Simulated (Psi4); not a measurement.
Single-point calculation of CHClFGeN

The run: single-point calculation of CHClFGeN. Method and program: MP2/def2-SVP, UHF (Psi4 1.11).

The run did not end well.

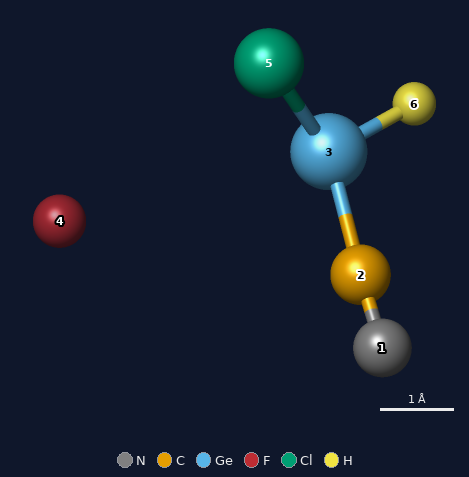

Figure 1. The structure as given in the input (ball-and-stick view, seen at a tilt; atoms are numbered from 1 in the order of the input). Sticks mark near contacts. Bond lengths as drawn: Cl–Ge 2.11 Å, C–Ge 1.91 Å, C–N 1.15 Å and Ge–H 1.52 Å.

The input (job.inp):
```
memory 1600 mb

molecule m {
  N     -4.354658    -1.858806     0.799290
  C     -3.861758    -0.819106     0.808690
  Ge    -3.080658     0.926094     0.876290
  F      1.896000     0.253800    -0.276600
  Cl    -3.945358     2.096294    -0.655310
  H     -3.200458     1.578594     2.244390
  units angstrom
  symmetry c1
}

set globals {
  basis           def2-SVP
  reference       uhf
  guess_mix       true
  num_frozen_docc 17
}

set reference uhf
set stability_analysis follow
set max_attempts 5
energy('scf')
set stability_analysis none
set guess read
set guess_mix false

e_tot, wfn = energy('mp2', return_wfn=True)
```

Hardware: 1 thread of Intel Xeon (Granite Rapids), 64 GiB of memory available, shared host.

Run as:
```bash
psi4 -i job.inp -o job.out -n 1
```

Log:
```
Psi4 1.11 release

   => Loading Basis Set <=

    Name: DEF2-SVP
    Role: ORBITAL
    Keyword: BASIS

         ---------------------------------------------------------
                                   SCF
                              UHF Reference
                        1 Threads,   1525 MiB Core
         ---------------------------------------------------------

  ==> Geometry <==

    Molecular point group: c1
    Full point group: C1

    Geometry (in Angstrom), charge = 0, multiplicity = 1:

       Center              X                  Y                   Z               Mass
    ------------   -----------------  -----------------  -----------------  -----------------
         N           -1.512717196657    -2.583905486481     0.413460441409    14.003074004430
         C           -1.019817196657    -1.544205486481     0.422860441409    12.000000000000
         GE          -0.238717196657     0.200994513519     0.490460441409    73.921177761000
         F            4.737940803343    -0.471299486481    -0.662429558591    18.998403162730
         CL          -1.103417196657     1.371194513519    -1.041139558591    34.968852682000
         H           -0.358517196657     0.853494513519     1.858560441409     1.007825032230

  Running in c1 symmetry.

  Rotational constants: A =      0.06421  B =      0.02972  C =      0.02273 [cm^-1]
  Rotational constants: A =   1924.98238  B =    890.83980  C =    681.40231 [MHz]
  Nuclear repulsion =  348.319332453247114

  Charge       = 0
  Multiplicity = 1
  Electrons    = 72
  Nalpha       = 36
  Nbeta        = 36

  ==> Algorithm <==

  SCF Algorithm Type is DF.
  DIIS enabled.
  MOM disabled.
  Fractional occupation disabled.
  Guess Type is SAD.
  Energy threshold   = 1.00e-06
  Density threshold  = 1.00e-06
  Integral threshold = 1.00e-12

  ==> Primary Basis <==

  Basis Set: DEF2-SVP
    Blend: DEF2-SVP
    Number of shells: 41
    Number of basis functions: 97
    Number of Cartesian functions: 104
    Spherical Harmonics?: true
    Max angular momentum: 2

   => Loading Basis Set <=

    Name: (DEF2-SVP AUX)
    Role: JKFIT
    Keyword: DF_BASIS_SCF

  ==> Integral Setup <==

  DFHelper Memory: AOs need 0.043 GiB; user supplied 1.118 GiB.
  SCF_SUBTYPE=INCORE selected. In-core MEM_DF algorithm will be used.
  Using in-core AOs.

  ==> MemDFJK: Density-Fitted J/K Matrices <==

    J tasked:                   Yes
    K tasked:                   Yes
    wK tasked:                   No
    Memory [MiB]:              1144
    Algorithm:                 Core
    Schwarz Cutoff:           1E-12
    Mask sparsity (%):      17.5151
    Fitting Condition:        1E-10

   => Auxiliary Basis Set <=

  Basis Set: (DEF2-SVP AUX)
    Blend: DEF2-UNIVERSAL-JKFIT
    Number of shells: 179
    Number of basis functions: 641
    Number of Cartesian functions: 821
    Spherical Harmonics?: true
    Max angular momentum: 5

  Minimum eigenvalue in the overlap matrix is 3.9776303875E-03.
  Reciprocal condition number of the overlap matrix is 1.0175631953E-03.
    Using symmetric orthogonalization.

  ==> Pre-Iterations <==

  SCF Guess: Superposition of Atomic Densities via on-the-fly atomic UHF (no occupation information).

   -------------------------
    Irrep   Nso     Nmo
   -------------------------
     A         97      97
   -------------------------
    Total      97      97
   -------------------------

  ==> Iterations <==

                           Total Energy        Delta E     RMS |[F,P]|

   @DF-UHF iter SAD: -2721.25943146246573   -2.72126e+03   0.00000e+00
  Mixing beta HOMO/LUMO orbitals (36,37)
   @DF-UHF iter   1: -2725.23656476771521   -3.97713e+00   2.19014e-02 DIIS/ADIIS
   @DF-UHF iter   2: -2725.14714863644349    8.94161e-02   1.97769e-02 DIIS/ADIIS
   @DF-UHF iter   3: -2725.43150705169955   -2.84358e-01   1.70974e-02 DIIS/ADIIS
   @DF-UHF iter   4: -2726.29412885090915   -8.62622e-01   3.75664e-03 DIIS/ADIIS
   @DF-UHF iter   5: -2725.72756311317653    5.66566e-01   9.86268e-03 DIIS/ADIIS
   @DF-UHF iter   6: -2726.32052642172403   -5.92963e-01   2.43309e-03 DIIS/ADIIS
   @DF-UHF iter   7: -2726.33522367945034   -1.46973e-02   1.55110e-03 DIIS/ADIIS
   @DF-UHF iter   8: -2726.35495020562030   -1.97265e-02   7.21671e-04 DIIS/ADIIS
   @DF-UHF iter   9: -2726.35663355826091   -1.68335e-03   6.93499e-04 DIIS/ADIIS
   @DF-UHF iter  10: -2726.35645664013418    1.76918e-04   6.90260e-04 DIIS/ADIIS
[... 80 lines of further cycles ...]
   @DF-UHF iter  91: -2726.36571394201565    6.37821e-04   5.44357e-04 DIIS/ADIIS
   @DF-UHF iter  92: -2726.36590033436460   -1.86392e-04   4.46371e-04 DIIS/ADIIS
   @DF-UHF iter  93: -2726.36582722152252    7.31128e-05   5.69326e-04 DIIS/ADIIS
   @DF-UHF iter  94: -2726.36613159440776   -3.04373e-04   3.99559e-04 DIIS/ADIIS
   @DF-UHF iter  95: -2726.36613552702192   -3.93261e-06   3.88620e-04 DIIS/ADIIS
   @DF-UHF iter  96: -2726.36636547218222   -2.29945e-04   4.29573e-05 DIIS
   @DF-UHF iter  97: -2726.36638632136237   -2.08492e-05   5.00884e-05 DIIS
   @DF-UHF iter  98: -2726.36633613915546    5.01822e-05   4.26406e-05 DIIS
   @DF-UHF iter  99: -2726.36627449989282    6.16393e-05   8.03570e-05 DIIS
   @DF-UHF iter 100: -2726.36623220821366    4.22917e-05   1.05794e-04 DIIS/ADIIS

PsiException: Could not converge SCF iterations in 100 iterations.

  Failed to converge.

psi4.driver.p4util.exceptions.SCFConvergenceError: Could not converge SCF iterations in 100 iterations.

Printing out the relevant lines from the Psithon --> Python processed input file:
    core.set_global_option("GUESS_MIX", "true")
    core.set_global_option("NUM_FROZEN_DOCC", 17)
    core.set_global_option("REFERENCE", "uhf")
    core.set_global_option("STABILITY_ANALYSIS", "follow")
    core.set_global_option("MAX_ATTEMPTS", 5)
--> energy('scf')
    core.set_global_option("STABILITY_ANALYSIS", "none")
    core.set_global_option("GUESS", "read")
    core.set_global_option("GUESS_MIX", "false")
    e_tot, wfn = energy('mp2', return_wfn=True)

!-------------------------------------------------------!
!                                                       !
!  Could not converge SCF iterations in 100 iterations. !
!                                                       !
!-------------------------------------------------------!

    Psi4 run time: 0:00:05.76
```

What the run reported:

```csv
quantity,value
outcome,not converged
wall time,6.6 s
peak memory,0.24 GiB
```

Diagnosis:

The run did not converge: “Could not converge SCF iterations in 100 iterations.” Its last values are not results.
